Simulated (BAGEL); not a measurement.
**doublet C2H2Cl2Si+: levels of theory compared**

We compute a comparison of 3 runs (UHF/STO-3G, ROHF/6-31G*, UHF/6-31G*) of doublet C2H2Cl2Si+. 

Program for the calculation: BAGEL 1.2.2.

2 further runs of the same task are left out: 2 that didn't finish.

## 1. Starting point

C2H2Cl2Si+ has 7 atoms, charge +1, and is taken as a doublet. SMILES of the parent species: `C#C[SiH](Cl)Cl`. The shape is that of a PBE0-D4/def2-TZVP optimisation. That shape belongs to the parent species and isn't relaxed for this state.

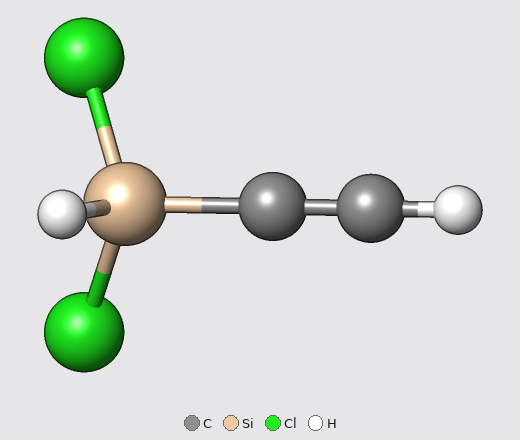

Viewed from a chosen angle; carbon grey, silicon light orange, chlorine green, hydrogen white.

## 2. A single-point energy at UHF/STO-3G (density fitting with qzvpp-jkfit) (run 1)

Contents of input.json:

```json
{ "bagel" : [

{
  "title" : "molecule",
  "basis" : "sto-3g",
  "df_basis" : "qzvpp-jkfit",
  "angstrom" : "true",
  "geometry" : [
    { "atom" : "C", "xyz" : [       0.222100,      -0.669300,       1.881600 ] },
    { "atom" : "C", "xyz" : [       0.127700,      -0.285200,       0.743200 ] },
    { "atom" : "Si", "xyz" : [       0.012700,       0.282700,      -0.968900 ] },
    { "atom" : "Cl", "xyz" : [      -1.510600,      -0.698400,      -1.899200 ] },
    { "atom" : "Cl", "xyz" : [      -0.353700,       2.286200,      -0.986900 ] },
    { "atom" : "H", "xyz" : [       0.302500,      -1.008200,       2.889500 ] },
    { "atom" : "H", "xyz" : [       1.260700,       0.024000,      -1.705100 ] }
  ]
},

{ "title" : "uhf", "charge" : 1, "nopen" : 1 },

{ "title" : "print", "file" : "orbitals.molden", "orbitals" : "true" }

]}
```

Command:

```console
BAGEL_NUM_THREADS=1 BAGEL input.json > input.out
```

Standard output:

```text
* using 1 threads per process

  ===============================================================
  ===============================================================

  *** Geometry ***

  { "atom" : "C", "xyz" : [      0.419708,     -1.264794,      3.555709 ] },
  { "atom" : "C", "xyz" : [      0.241318,     -0.538950,      1.404444 ] },
  { "atom" : "Si", "xyz" : [      0.024000,      0.534226,     -1.830956 ] },
  { "atom" : "Cl", "xyz" : [     -2.854620,     -1.319785,     -3.588968 ] },
  { "atom" : "Cl", "xyz" : [     -0.668396,      4.320292,     -1.864971 ] },
  { "atom" : "H", "xyz" : [      0.571642,     -1.905222,      5.460364 ] },
  { "atom" : "H", "xyz" : [      2.382378,      0.045353,     -3.222172 ] },

  Number of auxiliary basis functions:      570

  Since a DF basis is specified, we compute 2- and 3-index integrals:
    o Being stored without compression. Storage requirement is 0.007 GB

  Number of basis functions:       39
  Number of electrons      :       62

    * METHOD: MOLECULE                             0.25

  *** Open-shell HF ***

  === Nuclear Repulsion ===
   308.2632015672

      * DIIS with orbital gradients will be used.

  === UHF iteration (sto-3g) ===
      0      -1270.30338058          0.02438491           0.10
      1      -1270.43643897          0.00678832           0.10
      2      -1270.44264799          0.00350601           0.10
      3      -1270.44421930          0.00079012           0.10
      4      -1270.44444717          0.00026149           0.10
      5      -1270.44448945          0.00014718           0.10
      6      -1270.44451566          0.00006648           0.10
      7      -1270.44452358          0.00003358           0.10
      8      -1270.44452914          0.00001393           0.10
      9      -1270.44453203          0.00001145           0.10
[... 22 lines of this table left out ...]
     32      -1270.44454599          0.00000001           0.10
     33      -1270.44454599          0.00000001           0.10
     34      -1270.44454599          0.00000001           0.10
     35      -1270.44454599          0.00000001           0.10
    * SCF iteration converged.

    * S^2 (UHF) is 0.7552

    * Permanent dipole moment:
           (   -1.875610,     1.812532,    -3.552702) a.u.

    * METHOD: UHF                                  3.80

    * METHOD: PRINT                                0.00

  ===============================================================
```

Run time: 4.2 s. Hardware: 1 thread of Arm Neoverse V2, shared host.

## 3. A single-point energy at ROHF/6-31G(d) (density fitting with qzvpp-jkfit, spherical functions) (run 2)

Contents of job.json:

```json
{ "bagel": [

{
  "title": "molecule",
  "basis": "6-31gs.json",
  "df_basis": "qzvpp-jkfit",
  "angstrom": true,
  "geometry": [
    { "atom": "C", "xyz": [    0.222100,   -0.669300,    1.881600 ] },
    { "atom": "C", "xyz": [    0.127700,   -0.285200,    0.743200 ] },
    { "atom": "Si", "xyz": [    0.012700,    0.282700,   -0.968900 ] },
    { "atom": "Cl", "xyz": [   -1.510600,   -0.698400,   -1.899200 ] },
    { "atom": "Cl", "xyz": [   -0.353700,    2.286200,   -0.986900 ] },
    { "atom": "H", "xyz": [    0.302500,   -1.008200,    2.889500 ] },
    { "atom": "H", "xyz": [    1.260700,    0.024000,   -1.705100 ] }
  ]
},
{ "title": "rohf", "charge": 1, "nopen": 1 },
{ "title": "print", "file": "orbitals.molden", "orbitals": true }

]}
```

The basis set 6-31G* is read from a file made from the Basis Set Exchange's data (not shown).

Command:

```console
BAGEL_NUM_THREADS=1 BAGEL job.json > job.out
```

Standard output:

```text
* using 1 threads per process

  ===============================================================
  ===============================================================

  *** Geometry ***

  { "atom" : "C", "xyz" : [      0.419708,     -1.264794,      3.555709 ] },
  { "atom" : "C", "xyz" : [      0.241318,     -0.538950,      1.404444 ] },
  { "atom" : "Si", "xyz" : [      0.024000,      0.534226,     -1.830956 ] },
  { "atom" : "Cl", "xyz" : [     -2.854620,     -1.319785,     -3.588968 ] },
  { "atom" : "Cl", "xyz" : [     -0.668396,      4.320292,     -1.864971 ] },
  { "atom" : "H", "xyz" : [      0.571642,     -1.905222,      5.460364 ] },
  { "atom" : "H", "xyz" : [      2.382378,      0.045353,     -3.222172 ] },

  Number of auxiliary basis functions:      570

  Since a DF basis is specified, we compute 2- and 3-index integrals:
    o Being stored without compression. Storage requirement is 0.034 GB

  Number of basis functions:       86
  Number of electrons      :       62

    * METHOD: MOLECULE                             0.35

  *** Open-shell HF ***

  === Nuclear Repulsion ===
   308.2632015672

      * DIIS with orbital gradients will be used.

  === ROHF iteration (6-31gs.json) ===
      0      -1284.27004620          0.02552431           0.26
      1      -1284.39355356          0.01412843           0.26
      2      -1284.42931343          0.00762619           0.26
      3      -1284.44517650          0.00286703           0.26
      4      -1284.45275195          0.00156457           0.26
      5      -1284.45517242          0.00070689           0.26
      6      -1284.45554855          0.00042675           0.26
      7      -1284.45566617          0.00023508           0.26
      8      -1284.45570991          0.00010849           0.26
      9      -1284.45571730          0.00003443           0.26
[... 24 lines of this table left out ...]
     34      -1284.45571692          0.00000002           0.26
     35      -1284.45571692          0.00000001           0.26
     36      -1284.45571692          0.00000001           0.26
     37      -1284.45571692          0.00000001           0.26
    * SCF iteration converged.

    * S^2 (ROHF) is 0.7500

    * Permanent dipole moment:
           (   -1.517321,     1.674818,    -3.556425) a.u.

    * METHOD: ROHF                                10.17

    * METHOD: PRINT                                0.01

  ===============================================================
```

It took 11 s on 1 thread of Arm Neoverse V2, shared host; peak memory 0.15 GiB.

## 4. A single-point energy at UHF/6-31G(d) (density fitting with qzvpp-jkfit, spherical functions) (run 3)

Changes to input.json since step 2:

```diff
@@ -4,3 +4,3 @@
   "title" : "molecule",
-  "basis" : "sto-3g",
+  "basis" : "6-31gs.json",
   "df_basis" : "qzvpp-jkfit",
```

The basis set 6-31G* is read from a file made from the Basis Set Exchange's data (not shown).

Command:

```console
BAGEL_NUM_THREADS=1 BAGEL input.json > input.out
```

Standard output:

```text
* using 1 threads per process

  ===============================================================
  ===============================================================

  *** Geometry ***

  { "atom" : "C", "xyz" : [      0.419708,     -1.264794,      3.555709 ] },
  { "atom" : "C", "xyz" : [      0.241318,     -0.538950,      1.404444 ] },
  { "atom" : "Si", "xyz" : [      0.024000,      0.534226,     -1.830956 ] },
  { "atom" : "Cl", "xyz" : [     -2.854620,     -1.319785,     -3.588968 ] },
  { "atom" : "Cl", "xyz" : [     -0.668396,      4.320292,     -1.864971 ] },
  { "atom" : "H", "xyz" : [      0.571642,     -1.905222,      5.460364 ] },
  { "atom" : "H", "xyz" : [      2.382378,      0.045353,     -3.222172 ] },

  Number of auxiliary basis functions:      570

  Since a DF basis is specified, we compute 2- and 3-index integrals:
    o Being stored without compression. Storage requirement is 0.034 GB

  Number of basis functions:       86
  Number of electrons      :       62

    * METHOD: MOLECULE                             0.35

  *** Open-shell HF ***

  === Nuclear Repulsion ===
   308.2632015672

      * DIIS with orbital gradients will be used.

  === UHF iteration (6-31gs.json) ===
      0      -1284.27004620          0.02552431           0.27
      1      -1284.39904884          0.01378027           0.26
      2      -1284.43347349          0.00736938           0.26
      3      -1284.44722034          0.00250719           0.26
      4      -1284.45378725          0.00149373           0.26
      5      -1284.45652110          0.00073718           0.26
      6      -1284.45738835          0.00041551           0.26
      7      -1284.45766731          0.00027119           0.26
      8      -1284.45778257          0.00015068           0.26
      9      -1284.45783118          0.00004672           0.26
[... 29 lines of this table left out ...]
     39      -1284.45783628          0.00000002           0.26
     40      -1284.45783628          0.00000002           0.26
     41      -1284.45783628          0.00000001           0.26
     42      -1284.45783628          0.00000001           0.26
    * SCF iteration converged.

    * S^2 (UHF) is 0.7541

    * Permanent dipole moment:
           (   -1.517236,     1.673594,    -3.552531) a.u.

    * METHOD: UHF                                 11.58

    * METHOD: PRINT                                0.01

  ===============================================================
```

It took 12 s on 1 thread of Arm Neoverse V2, shared host; peak memory 0.15 GiB.

## 5. The series

```
run                                                                level   energy (Eh)   ⟨S²⟩  wall time
  1                        UHF/STO-3G (density fitting with qzvpp-jkfit)  -1270.444546  0.755      4.2 s
  2  ROHF/6-31G* (density fitting with qzvpp-jkfit, spherical functions)  -1284.455717  0.750       11 s
  3   UHF/6-31G* (density fitting with qzvpp-jkfit, spherical functions)  -1284.457836  0.754       12 s
```

## 6. Results

```
           quantity           value
run 3: total energy  -1284.45784 Eh
        run 3: ⟨S²⟩           0.754
```

In run 1 the basis is minimal, so the values are rough. All runs together took 27 s, the longest 12 s.
